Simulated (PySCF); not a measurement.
# Si₂N₃H₆ radical: open-shell or spin-flip excitations

What do calculations give for the open-shell or spin-flip excitations of Si₂N₃H₆ radical (`N[Si@@H]1[N][SiH2]N1`)?

Computed with PySCF 2.14.0 and routines of our own; the level stands in each step. Atoms count from 0.

### 1 The system as given

11 atoms, charge 0, multiplicity 2; geometry from: GFN2-xTB.

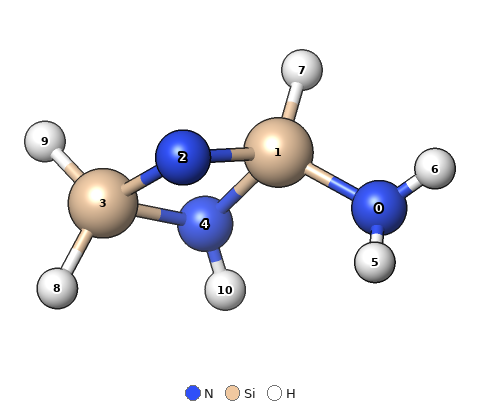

The starting geometry (nitrogen blue, silicon light orange, hydrogen white).

### 2 Open-shell or spin-flip excitations: unrestricted TDA BHandHLYP/def2-SVPD

Job settings and geometry (Å):

```
{"job": {"kind": "uabs", "xc": "BHandHLYP", "basis": "def2-SVPD", "nstates": 10, "tda": true}, "charge": 0, "multiplicity": 2}
N      2.115340     0.174792     0.123524
Si     0.495169     0.290487     0.675207
N     -0.482380    -1.125756     0.709541
Si    -1.788862    -0.582956    -0.261987
N     -0.641107     0.727469    -0.628074
H      2.355300    -0.573719    -0.506296
H      2.853553     0.317682     0.789825
H      0.418058     1.321292     1.691744
H     -2.099365    -1.418361    -1.413888
H     -2.939116     0.055571     0.358832
H     -0.281165     0.816170    -1.564392
```

Method: unrestricted TDA BHandHLYP/def2-SVPD, vertical, gas phase, core orbitals frozen in the response.

The run is started by

```
$ OMP_NUM_THREADS=1 python excited_run.py task.json out
```

One launch serves the whole session: the jobs run in the order shown.

The program printed:

```text
coarse grid: 10160 points
cycle   1  E = -746.3498993553  dE =  5.555e-01  |g| = 3.678e-01  |ddm| = 2.965e+00
cycle   2  E = -746.3428406037  dE =  7.059e-03  |g| = 4.117e-01  |ddm| = 1.443e+00
cycle   3  E = -746.4219688126  dE = -7.913e-02  |g| = 7.855e-02  |ddm| = 8.294e-01
cycle   4  E = -746.4251485818  dE = -3.180e-03  |g| = 5.597e-02  |ddm| = 1.784e-01
cycle   5  E = -746.4270268670  dE = -1.878e-03  |g| = 1.379e-02  |ddm| = 1.195e-01
cycle   6  E = -746.4275491441  dE = -5.223e-04  |g| = 1.005e-02  |ddm| = 8.370e-02
cycle   7  E = -746.4278490219  dE = -2.999e-04  |g| = 4.429e-03  |ddm| = 8.013e-02
cycle   8  E = -746.4279159763  dE = -6.695e-05  |g| = 2.325e-03  |ddm| = 4.097e-02
cycle   9  E = -746.4279322420  dE = -1.627e-05  |g| = 1.260e-03  |ddm| = 1.819e-02
cycle  10  E = -746.4279390737  dE = -6.832e-06  |g| = 8.700e-04  |ddm| = 8.489e-03
final grid: 89064 points
cycle  11  E = -746.4840251308  dE = -9.973e-06  |g| = 1.637e-03  |ddm| = 1.618e-02
cycle  12  E = -746.4840273164  dE = -2.186e-06  |g| = 1.772e-03  |ddm| = 6.133e-03
cycle  13  E = -746.4840293405  dE = -2.024e-06  |g| = 5.854e-04  |ddm| = 2.924e-03
cycle  14  E = -746.4840308968  dE = -1.556e-06  |g| = 5.345e-04  |ddm| = 3.532e-03
cycle  15  E = -746.4840331124  dE = -2.216e-06  |g| = 3.164e-04  |ddm| = 5.913e-03
cycle  16  E = -746.4840346446  dE = -1.532e-06  |g| = 1.218e-04  |ddm| = 8.539e-03
cycle  17  E = -746.4840347642  dE = -1.196e-07  |g| = 4.963e-05  |ddm| = 2.443e-03
cycle  18  E = -746.4840347729  dE = -8.710e-09  |g| = 3.133e-05  |ddm| = 5.551e-04
cycle  19  E = -746.4840347744  dE = -1.439e-09  |g| = 1.104e-05  |ddm| = 1.998e-04
cycle  20  E = -746.4840347746  dE = -2.296e-10  |g| = 4.526e-06  |ddm| = 5.918e-05
converged SCF energy = -746.4840347746

Static polarisability (au): isotropic 69.280, principal 60.824 68.829 78.188

<S^2> of the reference = 0.7626 (exact 0.7500)

Excitations
state   eV       nm        f      <S^2>   main configurations
  1   1.2963    956.4   0.00029   0.767   Hb->Lb 0.63, H-1b->Lb 0.26
  2   3.6559    339.1   0.06984   0.802   H-1b->Lb 0.63, Hb->Lb 0.29
  3   4.0212    308.3   0.00481   0.778   H-2b->Lb 0.47, H-5b->Lb 0.29, H-3b->Lb 0.11
  4   5.2389    236.7   0.00100   0.817   H-3b->Lb 0.74, H-2b->Lb 0.19
  5   6.0846    203.8   0.00262   2.361   Hb->L+1b 0.78
  6   6.1552    201.4   0.00259   0.850   H-5b->Lb 0.55, H-2b->Lb 0.25, H-3b->Lb 0.09
  7   6.4854    191.2   0.00019   1.050   Ha->La 0.83
  8   6.6927    185.3   0.00526   1.662   H-1a->La 0.60, Hb->L+1b 0.09
  9   6.8349    181.4   0.01575   1.600   Hb->L+2b 0.24, Hb->L+3b 0.13, H-1b->L+1b 0.13, H-1a->La 0.13
 10   6.9433    178.6   0.00049   2.442   H-2b->L+2b 0.15, H-2a->L+1a 0.14, Hb->L+3b 0.12, H-1a->L+1a 0.11
```

Wall time 63 s (1 thread of Arm Neoverse N1, shared host); peak memory 0.57 GiB.

Key values:

| quantity | value |
| --- | --- |
| ⟨S²⟩ | 0.763 |

Löwdin spin populations:

| atom | value (e) |
| --- | --- |
| N0 | -0.01 |
| Si1 | 0.01 |
| N2 | 0.75 |
| Si3 | 0.00 |
| N4 | 0.25 |
| H5 | 0.00 |
| H6 | 0.00 |
| H7 | 0.00 |
| H8 | -0.01 |
| H9 | 0.00 |
| H10 | 0.01 |

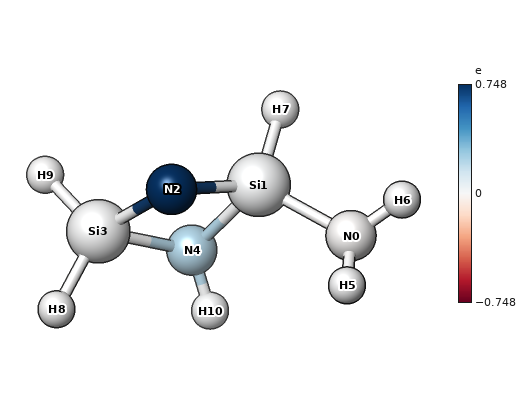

Löwdin spin populations, as colours on the atoms.

With diffuse functions Löwdin's scheme smears the spin, so small populations can have the wrong sign.

The fields below are evaluated on a grid from the run's orbitals.

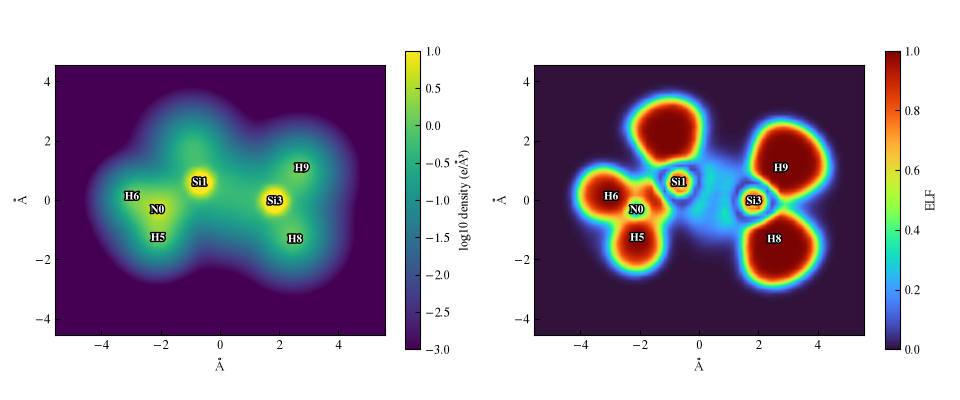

Density (left) and ELF (right) in a plane through or near 7 of the atoms.

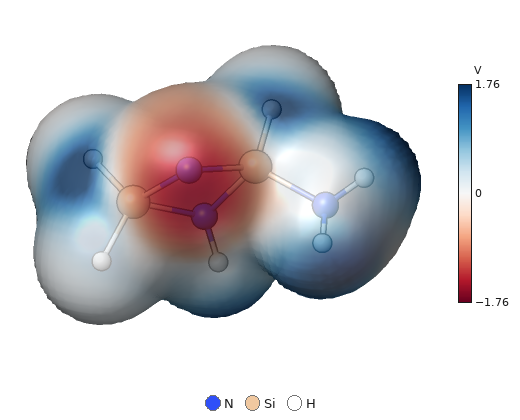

Electrostatic potential on the surface of density 0.002 e/bohr³; red is low, blue high. It runs from -1.44 V near N2 to 1.76 V near Si3.

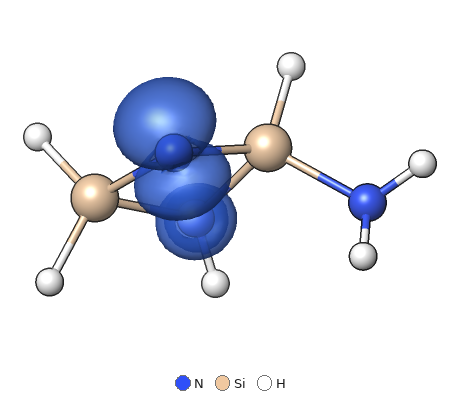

Spin density at ±0.07 e/Å³ (alpha excess blue, beta excess red).

### 3 Open-shell or spin-flip excitations: unrestricted TDDFT HCTH407/def2-SVPD in acetonitrile

The job, as its differences from that of step 2:

```diff
@@ -1,2 +1,2 @@
-{"job": {"kind": "uabs", "xc": "BHandHLYP", "basis": "def2-SVPD", "nstates": 10, "tda": true}, "charge": 0, "multiplicity": 2}
+{"job": {"kind": "uabs", "xc": "HCTH407", "basis": "def2-SVPD", "nstates": 10, "tda": false, "solvent": "acetonitrile", "scf": {"guess": "atom", "fallback": true}}, "charge": 0, "multiplicity": 2}
 N      2.115340     0.174792     0.123524
```

With the program's defaults for keys left out, this is: unrestricted TDDFT HCTH407/def2-SVPD, vertical, IEF-PCM acetonitrile (non-equilibrium linear response), core orbitals frozen in the response.

The program printed:

```text
final grid: 89064 points
cycle   1  E = -745.6874845358  dE =  1.755e+00  |g| = 1.334e+00  |ddm| = 3.177e+00
cycle   2  E = -740.2932345709  dE =  5.394e+00  |g| = 2.797e+00  |ddm| = 1.424e+01
cycle   3  E = -746.4944045487  dE = -6.201e+00  |g| = 4.239e-01  |ddm| = 1.369e+01
cycle   4  E = -746.3628510865  dE =  1.316e-01  |g| = 6.839e-01  |ddm| = 2.074e+00
cycle   5  E = -746.5949204066  dE = -2.321e-01  |g| = 1.620e-01  |ddm| = 1.597e+00
cycle   6  E = -746.6055459341  dE = -1.063e-02  |g| = 8.721e-02  |ddm| = 4.114e-01
cycle   7  E = -746.6087510810  dE = -3.205e-03  |g| = 3.295e-02  |ddm| = 1.758e-01
cycle   8  E = -746.6092920141  dE = -5.409e-04  |g| = 8.185e-03  |ddm| = 6.926e-02
cycle   9  E = -746.6093328073  dE = -4.079e-05  |g| = 2.101e-03  |ddm| = 2.516e-02
cycle  10  E = -746.6093363420  dE = -3.535e-06  |g| = 5.499e-04  |ddm| = 8.168e-03
cycle  11  E = -746.6093365790  dE = -2.369e-07  |g| = 2.321e-04  |ddm| = 1.947e-03
cycle  12  E = -746.6093366077  dE = -2.876e-08  |g| = 1.379e-04  |ddm| = 7.458e-04
cycle  13  E = -746.6093366168  dE = -9.065e-09  |g| = 5.842e-05  |ddm| = 4.760e-04
cycle  14  E = -746.6093366187  dE = -1.922e-09  |g| = 9.939e-06  |ddm| = 1.661e-04
cycle  15  E = -746.6093366188  dE = -5.548e-11  |g| = 4.194e-06  |ddm| = 3.323e-05
converged SCF energy = -746.6093366188

Static polarisability (au): isotropic 104.141, principal 89.907 109.356 113.160

<S^2> of the reference = 0.7587 (exact 0.7500)

Excitations
state   eV       nm        f      <S^2>   main configurations
  1   1.3192    939.8   0.00034   0.762   Hb->Lb 0.99
  2   2.1336    581.1   0.00171   0.767   H-1b->Lb 1.00
  3   2.8421    436.2   0.04175   0.764   H-2b->Lb 0.96
  4   3.7346    332.0   0.00235   0.768   H-3b->Lb 0.99
  5   4.4828    276.6   0.00568   0.767   H-4b->Lb 0.78, H-5b->Lb 0.20
  6   4.5797    270.7   0.00427   0.769   H-5b->Lb 0.79, H-4b->Lb 0.21
  7   4.9943    248.3   0.00299   2.230   Hb->L+1b 0.91
  8   5.1364    241.4   0.01085   0.808   Ha->La 0.81, H-6b->Lb 0.16
  9   5.2390    236.7   0.02862   0.818   H-6b->Lb 0.77, Ha->La 0.16
 10   5.4305    228.3   0.01324   1.446   H-1a->La 0.82
```

It took 62 s on 1 thread of Arm Neoverse N1, shared host; peak memory 0.62 GiB.

From this job:

| quantity | value |
| --- | --- |
| ⟨S²⟩ | 0.759 |

### 4 Open-shell or spin-flip excitations: unrestricted TDA B97-2/def2-SVPD in water

The job, as its differences from that of step 3:

```diff
@@ -1,2 +1,2 @@
-{"job": {"kind": "uabs", "xc": "HCTH407", "basis": "def2-SVPD", "nstates": 10, "tda": false, "solvent": "acetonitrile", "scf": {"guess": "atom", "fallback": true}}, "charge": 0, "multiplicity": 2}
+{"job": {"kind": "uabs", "xc": "B97-2", "basis": "def2-SVPD", "nstates": 4, "tda": true, "solvent": "water", "scf": {"damp": 0.2, "fallback": true}}, "charge": 0, "multiplicity": 2}
 N      2.115340     0.174792     0.123524
```

Level: unrestricted TDA B97-2/def2-SVPD, vertical, IEF-PCM water (non-equilibrium linear response), core orbitals frozen in the response.

The program printed:

```text
damping 0.20 in the first 6 cycles
final grid: 89064 points
cycle   1  E = -746.4708664106  dE =  4.974e-01  |g| = 4.067e-01  |ddm| = 2.964e+00
cycle   2  E = -746.4667490606  dE =  4.117e-03  |g| = 4.140e-01  |ddm| = 1.741e+00
cycle   3  E = -746.4174682161  dE =  4.928e-02  |g| = 5.306e-01  |ddm| = 1.612e+00
cycle   4  E = -746.2814187620  dE =  1.360e-01  |g| = 7.208e-01  |ddm| = 2.373e+00
cycle   5  E = -745.9049689125  dE =  3.764e-01  |g| = 1.148e+00  |ddm| = 2.930e+00
cycle   6  E = -743.0844429350  dE =  2.821e+00  |g| = 2.110e+00  |ddm| = 8.693e+00
cycle   7  E = -734.0949768086  dE =  8.989e+00  |g| = 3.970e+00  |ddm| = 9.784e+00
cycle   8  E = -745.5909022856  dE = -1.150e+01  |g| = 1.364e+00  |ddm| = 4.938e+00
cycle   9  E = -746.2022540536  dE = -6.114e-01  |g| = 7.694e-01  |ddm| = 1.807e+00
cycle  10  E = -746.3964321131  dE = -1.942e-01  |g| = 5.178e-01  |ddm| = 1.541e+00
cycle  11  E = -746.5415153122  dE = -1.451e-01  |g| = 8.504e-02  |ddm| = 9.109e-01
cycle  12  E = -746.5457060653  dE = -4.191e-03  |g| = 8.755e-02  |ddm| = 3.476e-01
cycle  13  E = -746.5486080867  dE = -2.902e-03  |g| = 5.775e-02  |ddm| = 1.617e-01
cycle  14  E = -746.5503747455  dE = -1.767e-03  |g| = 2.991e-02  |ddm| = 1.522e-01
cycle  15  E = -746.5512018405  dE = -8.271e-04  |g| = 4.073e-03  |ddm| = 2.091e-01
cycle  16  E = -746.5512164052  dE = -1.456e-05  |g| = 1.298e-03  |ddm| = 1.405e-02
cycle  17  E = -746.5512185614  dE = -2.156e-06  |g| = 7.757e-04  |ddm| = 5.857e-03
cycle  18  E = -746.5512199130  dE = -1.352e-06  |g| = 2.646e-04  |ddm| = 6.974e-03
cycle  19  E = -746.5512201683  dE = -2.552e-07  |g| = 1.328e-04  |ddm| = 2.206e-03
cycle  20  E = -746.5512203044  dE = -1.362e-07  |g| = 6.814e-05  |ddm| = 2.082e-03
cycle  21  E = -746.5512203383  dE = -3.383e-08  |g| = 4.029e-05  |ddm| = 1.184e-03
cycle  22  E = -746.5512203429  dE = -4.654e-09  |g| = 1.657e-05  |ddm| = 5.145e-04
cycle  23  E = -746.5512203431  dE = -2.174e-10  |g| = 8.546e-06  |ddm| = 1.173e-04
converged SCF energy = -746.5512203431

Static polarisability (au): isotropic 101.668, principal 86.735 105.397 112.872

<S^2> of the reference = 0.7593 (exact 0.7500)

Excitations
state   eV       nm        f      <S^2>   main configurations
  1   1.3580    913.0   0.00033   0.762   Hb->Lb 0.90, H-2b->Lb 0.09
  2   2.9764    416.6   0.00378   0.771   H-1b->Lb 0.93
  3   3.1819    389.7   0.07222   0.769   H-2b->Lb 0.84, Hb->Lb 0.09
  4   4.1171    301.1   0.00405   0.772   H-3b->Lb 0.94
```

It took 68 s on 1 thread of Arm Neoverse N1, shared host; peak memory 0.61 GiB.

From this job:

| quantity | value |
| --- | --- |
| ⟨S²⟩ | 0.759 |

### 5 Open-shell or spin-flip excitations: unrestricted TDDFT LDA/def2-SVPD in acetonitrile

The job, as its differences from that of step 4:

```diff
@@ -1,2 +1,2 @@
-{"job": {"kind": "uabs", "xc": "B97-2", "basis": "def2-SVPD", "nstates": 4, "tda": true, "solvent": "water", "scf": {"damp": 0.2, "fallback": true}}, "charge": 0, "multiplicity": 2}
+{"job": {"kind": "uabs", "xc": "LDA", "basis": "def2-SVPD", "nstates": 6, "tda": false, "solvent": "acetonitrile", "scf": {"damp": 0.2, "fallback": true}, "grid": 1}, "charge": 0, "multiplicity": 2}
 N      2.115340     0.174792     0.123524
```

Method: unrestricted TDDFT LDA/def2-SVPD, vertical, IEF-PCM acetonitrile (non-equilibrium linear response), core orbitals frozen in the response.

The program printed:

```text
damping 0.20 in the first 6 cycles
final grid: 43016 points
cycle   1  E = -742.8141889927  dE =  5.089e-01  |g| = 4.821e-01  |ddm| = 3.063e+00
cycle   2  E = -742.6819503723  dE =  1.322e-01  |g| = 7.030e-01  |ddm| = 2.830e+00
cycle   3  E = -742.1449286572  dE =  5.370e-01  |g| = 1.258e+00  |ddm| = 3.320e+00
cycle   4  E = -739.6484944785  dE =  2.496e+00  |g| = 1.939e+00  |ddm| = 7.291e+00
cycle   5  E = -736.1431208253  dE =  3.505e+00  |g| = 3.454e+00  |ddm| = 8.115e+00
cycle   6  E = -721.8109938953  dE =  1.433e+01  |g| = 4.180e+00  |ddm| = 1.120e+01
cycle   7  E = -703.3913972073  dE =  1.842e+01  |g| = 6.111e+00  |ddm| = 1.904e+01
cycle   8  E = -738.1120874364  dE = -3.472e+01  |g| = 2.750e+00  |ddm| = 1.723e+01
cycle   9  E = -742.2403763979  dE = -4.128e+00  |g| = 1.010e+00  |ddm| = 5.102e+00
cycle  10  E = -740.9174802559  dE =  1.323e+00  |g| = 1.657e+00  |ddm| = 5.074e+00
cycle  11  E = -742.8507685012  dE = -1.933e+00  |g| = 3.508e-01  |ddm| = 4.654e+00
cycle  12  E = -742.9171270885  dE = -6.636e-02  |g| = 1.161e-01  |ddm| = 7.623e-01
cycle  13  E = -742.9134514823  dE =  3.676e-03  |g| = 1.482e-01  |ddm| = 2.825e-01
cycle  14  E = -742.9234521211  dE = -1.000e-02  |g| = 5.491e-02  |ddm| = 3.127e-01
cycle  15  E = -742.9248681551  dE = -1.416e-03  |g| = 1.348e-02  |ddm| = 9.415e-02
cycle  16  E = -742.9249748941  dE = -1.067e-04  |g| = 4.703e-03  |ddm| = 3.546e-02
cycle  17  E = -742.9249876666  dE = -1.277e-05  |g| = 1.588e-03  |ddm| = 1.413e-02
cycle  18  E = -742.9249888446  dE = -1.178e-06  |g| = 6.548e-04  |ddm| = 3.556e-03
cycle  19  E = -742.9249890421  dE = -1.974e-07  |g| = 2.362e-04  |ddm| = 1.435e-03
cycle  20  E = -742.9249890718  dE = -2.979e-08  |g| = 6.629e-05  |ddm| = 7.733e-04
cycle  21  E = -742.9249890746  dE = -2.779e-09  |g| = 1.348e-05  |ddm| = 2.683e-04
cycle  22  E = -742.9249890747  dE = -8.276e-11  |g| = 5.893e-06  |ddm| = 3.168e-05
converged SCF energy = -742.9249890747

Static polarisability (au): isotropic 107.372, principal 93.003 111.272 117.840

<S^2> of the reference = 0.7535 (exact 0.7500)

Excitations
state   eV       nm        f      <S^2>   main configurations
  1   1.1266   1100.5   0.00024   0.755   Hb->Lb 1.00
  2   1.8490    670.5   0.00199   0.756   H-1b->Lb 0.99
  3   2.6516    467.6   0.02822   0.756   H-2b->Lb 0.96
  4   3.3962    365.1   0.00210   0.756   H-3b->Lb 0.99
  5   4.0717    304.5   0.00674   0.757   H-4b->Lb 0.97
  6   4.3828    282.9   0.00246   0.756   H-5b->Lb 0.99
```

Run time: 18 s. Hardware: 1 thread of Arm Neoverse N1, shared host; peak memory 0.47 GiB.

Key values:

| quantity | value |
| --- | --- |
| ⟨S²⟩ | 0.753 |

### 6 Summary of results

| quantity | value |
| --- | --- |
| lowest and brightest state of nearly pure spin, of 10 (step 2, unrestricted TDA BHandHLYP/def2-SVPD) | 1.30 eV; 3.66 eV, f = 0.070 |
| surface potential, least and greatest | -1.44 V and 1.76 V |
| lowest and brightest state of nearly pure spin, of 10 (step 3, unrestricted TDDFT HCTH407/def2-SVPD in acetonitrile) | 1.32 eV; 2.84 eV, f = 0.042 |
| lowest and brightest state of nearly pure spin, of 4 (step 4, unrestricted TDA B97-2/def2-SVPD in water) | 1.36 eV; 3.18 eV, f = 0.072 |
| lowest and brightest state of nearly pure spin, of 6 (step 5, unrestricted TDDFT LDA/def2-SVPD in acetonitrile) | 1.13 eV; 2.65 eV, f = 0.028 |

In words: States whose ⟨S²⟩ lies well above the reference's are mixtures of spin states, an artefact of the unrestricted response, and are left out of the summary. The lowest state of nearly pure spin runs from 1.13 to 1.36 eV over the runs.
